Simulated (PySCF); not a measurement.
# CCSDTQ/STO-3G run of AlH2I (SMILES [H][Al]([H])[I])

What is the energy change on altering one bond length of AlH2I at CCSDTQ/STO-3G? The job is set up through a Python script.

The calculation is run with PySCF 2.14.0.

14 further runs of the same task are left out: 1 that didn't finish, 13 set aside as unsound or not needed.

## (1) Starting point

AlH2I has 4 atoms, charge 0, and is taken as a singlet. SMILES: `[H][Al]([H])[I]`. Geometry: a GFN2-xTB relaxation, a rough one for these elements and not checked as a minimum.

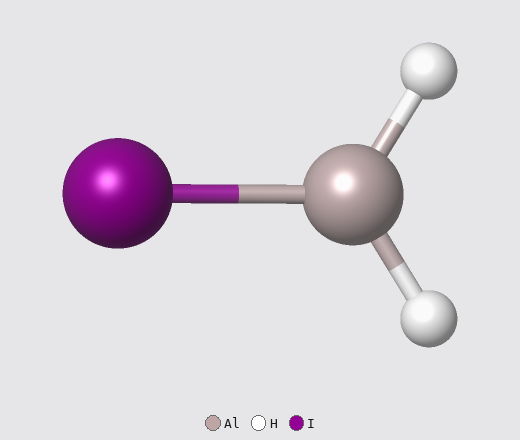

The structure, seen from a chosen angle (aluminium light grey, hydrogen white, iodine purple).

## (2) The energy at CCSDTQ/STO-3G

job.py

```python
from pyscf import gto, cc

mol = gto.M(
    atom='''
Al   0.113430   0.189630   0.001250
H    1.649170   0.216880   0.010570
H   -0.589150   1.555320  -0.022240
I   -1.173450  -1.961840   0.010420
''',
    charge=0,
    basis='sto-3g',
    verbose=4,
    max_memory=1860,
)

calc0 = mol.RHF()
calc0.conv_tol = 1e-10
calc0.kernel()
if not calc0.converged:
    calc0 = calc0.newton().run(calc0.mo_coeff, calc0.mo_occ)

mycc = cc.CCSDTQ(calc0, frozen=23)
mycc.kernel()
energy = mycc.e_tot
print('Final energy', energy)
```

Launch:

```
OMP_NUM_THREADS=1 python job.py
```

Output:

```text
PySCF version 2.14.0

[INPUT] num. atoms = 4
[INPUT] num. electrons = 68
[INPUT] charge = 0
[INPUT] spin (= nelec alpha-beta = 2S) = 0
[INPUT] symmetry False subgroup None
[INPUT] Mole.unit = angstrom
[INPUT] Symbol           X                Y                Z      unit          X                Y                Z       unit  Magmom
[INPUT]  1 Al     0.113430000000   0.189630000000   0.001250000000 AA    0.214351634309   0.358348765001   0.002362157656 Bohr   0.0
[INPUT]  2 H      1.649170000000   0.216880000000   0.010570000000 AA    3.116479632849   0.409843801896   0.019974405137 Bohr   0.0
[INPUT]  3 H     -0.589150000000   1.555320000000  -0.022240000000 AA   -1.113332146288   2.939128836059  -0.042027509010 Bohr   0.0
[INPUT]  4 I     -1.173450000000  -1.961840000000   0.010420000000 AA   -2.217499120871  -3.707340300217   0.019690946218 Bohr   0.0

nuclear repulsion = 170.326962369566
number of shells = 18
number of NR pGTOs = 114
number of NR cGTOs = 38
basis = sto-3g
ecp = {}

******** <class 'pyscf.scf.hf.RHF'> ********
method = RHF
initial guess = minao
damping factor = 0
level_shift factor = 0
DIIS = <class 'pyscf.scf.diis.CDIIS'>
diis_start_cycle = 1
diis_space = 8
diis_damp = 0
SCF conv_tol = 1e-10
SCF conv_tol_grad = None
SCF max_cycles = 50
direct_scf = True
direct_scf_tol = 1e-13
Set gradient conv threshold to 1e-05
Initial guess from minao.
init E= -7068.37064268307
  HOMO = -0.440903994293582  LUMO = -0.00288435184281799  gap/eV = 11.91912
cycle= 1 E= -7090.87095224146  delta_E= -22.5  |g|= 0.263  |ddm|= 1.95
  HOMO = -0.210587119224407  LUMO = 0.223635488843233  gap/eV = 11.81580
cycle= 2 E= -7090.92363068499  delta_E= -0.0527  |g|= 0.0539  |ddm|= 0.805
  HOMO = -0.252573868308143  LUMO = 0.279852894144352  gap/eV = 14.48807
cycle= 3 E= -7090.92564195154  delta_E= -0.00201  |g|= 0.012  |ddm|= 0.136
  HOMO = -0.257550731398991  LUMO = 0.278688565796066  gap/eV = 14.59181
cycle= 4 E= -7090.92576659357  delta_E= -0.000125  |g|= 0.00189  |ddm|= 0.0388
  HOMO = -0.257111729817375  LUMO = 0.278453151511962  gap/eV = 14.57346
cycle= 5 E= -7090.92577085357  delta_E= -4.26e-06  |g|= 0.000371  |ddm|= 0.00744
  HOMO = -0.257057774208156  LUMO = 0.27852948182368  gap/eV = 14.57407
cycle= 6 E= -7090.92577104192  delta_E= -1.88e-07  |g|= 4.21e-05  |ddm|= 0.00178
  HOMO = -0.257069367804294  LUMO = 0.278537430677712  gap/eV = 14.57460
cycle= 7 E= -7090.92577104384  delta_E= -1.92e-09  |g|= 3.85e-06  |ddm|= 0.000183
  HOMO = -0.257071049930076  LUMO = 0.278536879938168  gap/eV = 14.57463
cycle= 8 E= -7090.92577104385  delta_E= -9.09e-12  |g|= 4.76e-07  |ddm|= 1.09e-05
  HOMO = -0.25707106330323  LUMO = 0.278537087833576  gap/eV = 14.57464
Extra cycle  E= -7090.92577104385  delta_E= -5.46e-12  |g|= 9.79e-08  |ddm|= 1.01e-06
converged SCF energy = -7090.92577104385

******** <class 'pyscf.cc.rccsdtq.RCCSDTQ'> ********
RCCSDTQ nocc = 11, nmo = 15
Allocating only the i<=j<=k<=l part of the T4 amplitude in memory
frozen orbitals 23
max_cycle = 50
conv_tol = 1e-07
conv_tol_normt = 1e-06
diis with the T4 amplitude
diis_space = 6
diis_start_cycle = 0
diis_start_energy_diff = 1e+09
einsum_backend: numpy
_make_eris_incore_RCCSDTQ
blksize  4
Approximate memory usage estimate
    Symmetrized T4 memory     286 KB
    ERIs memory               396 KB
    T1-ERIs memory            396 KB
    Intermediates memory      484 KB
Init t2, MP2 energy = -7090.958434666964  E_corr(MP2) -0.032663623113
Init E_corr(RCCSDTQ) = -0.0326636231125339
cycle =  1  E_corr(RCCSDTQ) = -0.041546662364  dE = -8.883039251850e-03  norm(d tamps) = 4.63332884e-02
cycle =  2  E_corr(RCCSDTQ) = -0.045274104423  dE = -3.727442059109e-03  norm(d tamps) = 1.87207542e-02
cycle =  3  E_corr(RCCSDTQ) = -0.047019695955  dE = -1.745591531178e-03  norm(d tamps) = 8.57456067e-03
cycle =  4  E_corr(RCCSDTQ) = -0.047576882940  dE = -5.571869856000e-04  norm(d tamps) = 3.84103136e-03
cycle =  5  E_corr(RCCSDTQ) = -0.047590040770  dE = -1.315783003576e-05  norm(d tamps) = 1.02089364e-03
cycle =  6  E_corr(RCCSDTQ) = -0.047586451336  dE =  3.589434154891e-06  norm(d tamps) = 3.65576190e-04
cycle =  7  E_corr(RCCSDTQ) = -0.047585862500  dE =  5.888357983291e-07  norm(d tamps) = 9.51451341e-05
cycle =  8  E_corr(RCCSDTQ) = -0.047585589192  dE =  2.733083621712e-07  norm(d tamps) = 4.18911117e-05
cycle =  9  E_corr(RCCSDTQ) = -0.047585255663  dE =  3.335289547324e-07  norm(d tamps) = 1.86343978e-05
cycle = 10  E_corr(RCCSDTQ) = -0.047585252594  dE =  3.069368169351e-09  norm(d tamps) = 4.57854692e-06
cycle = 11  E_corr(RCCSDTQ) = -0.047585236612  dE =  1.598125156516e-08  norm(d tamps) = 2.14506793e-06
cycle = 12  E_corr(RCCSDTQ) = -0.047585261644  dE = -2.503134879928e-08  norm(d tamps) = 8.64276404e-07
RCCSDTQ converged
E(RCCSDTQ) = -7090.973356305495   E_corr = -0.04758526164376508
E_corr(same-spin) = -0.00222021273830907
E_corr(oppo-spin) = -0.045365048905456
Final energy -7090.973356305495
```

It took 23 s on 1 thread of Arm Neoverse V1, shared host; peak memory 0.18 GiB.

## (3) The distorted shape, same level

job.py

```python
from pyscf import gto, scf, cc

mol = gto.M(
    atom='''
Al     0.675498    -0.902931     0.020042
H      2.211238    -0.875681     0.029362
H     -0.589150     1.555320    -0.022240
I     -0.611382    -3.054401     0.029212
''',
    verbose=3,
    max_memory=1860,
    basis='sto-3g',
)

hf = scf.RHF(mol)
hf.conv_tol = 1e-10
hf.kernel()
if not hf.converged:
    hf = hf.newton().run(hf.mo_coeff, hf.mo_occ)

mycc = cc.CCSDTQ(hf, frozen=23)
mycc.kernel()
e_final = mycc.e_tot
print('E(%s) = %.9f' % ('CCSDTQ', e_final))
```

Launch:

```
OMP_NUM_THREADS=1 python job.py
```

Output:

```text
converged SCF energy = -7090.68418750485
_make_eris_incore_RCCSDTQ
RCCSDTQ converged
E(RCCSDTQ) = -7090.816768605846   E_corr = -0.1325811009983527
E_corr(same-spin) = -0.00348691337899023
E_corr(oppo-spin) = -0.129094187619362
E(CCSDTQ) = -7090.816768606
```

Run time: 31 s. Hardware: 1 thread of Arm Neoverse V1, shared host; peak memory 0.16 GiB.

## (4) What came out

At CCSDTQ/STO-3G, 23 core orbitals frozen:

| quantity | value |
| --- | --- |
| first shape: total energy | -7090.97336 Eh |
| first shape: dipole moment (Hartree–Fock density) | 2.93 D |
| first shape: HOMO energy (Hartree–Fock orbitals) | -7.00 eV |
| first shape: LUMO energy (Hartree–Fock orbitals) | 7.58 eV |
| first shape: HOMO–LUMO gap (Hartree–Fock orbitals) | 14.57 eV |
| first shape: correlation energy (23 core orbitals frozen) | -47.6 mEh |
| first shape: T1 diagnostic | 0.006 |
| distorted shape: total energy | -7090.81677 Eh |
| distorted shape: dipole moment (Hartree–Fock density) | 2.40 D |
| distorted shape: HOMO energy (Hartree–Fock orbitals) | -4.89 eV |
| distorted shape: LUMO energy (Hartree–Fock orbitals) | 3.81 eV |
| distorted shape: HOMO–LUMO gap (Hartree–Fock orbitals) | 8.70 eV |
| distorted shape: correlation energy (23 core orbitals frozen) | -132.6 mEh |
| distorted shape: T1 diagnostic | 0.028 |
| energy change with the Al1–H3 bond stretched from 1.536 to 2.765 Å | 4.261 eV |

In words: With the Al1–H3 bond stretched from 1.536 to 2.765 Å the energy rises by 4.26 eV (98 kcal/mol). The first shape isn't relaxed at this level, so the change isn't measured from a minimum. The minimal basis adds a large error of its own. Mulliken charges (first shape) of the mean-field density run from -0.37 on I4 to +0.87 on Al1. Relativity is left out (first shape) although the molecule holds a heavy atom. Mulliken charges (distorted shape) of the mean-field density run from -0.33 on I4 to +0.83 on Al1. Relativity is left out (distorted shape) although the molecule holds a heavy atom.
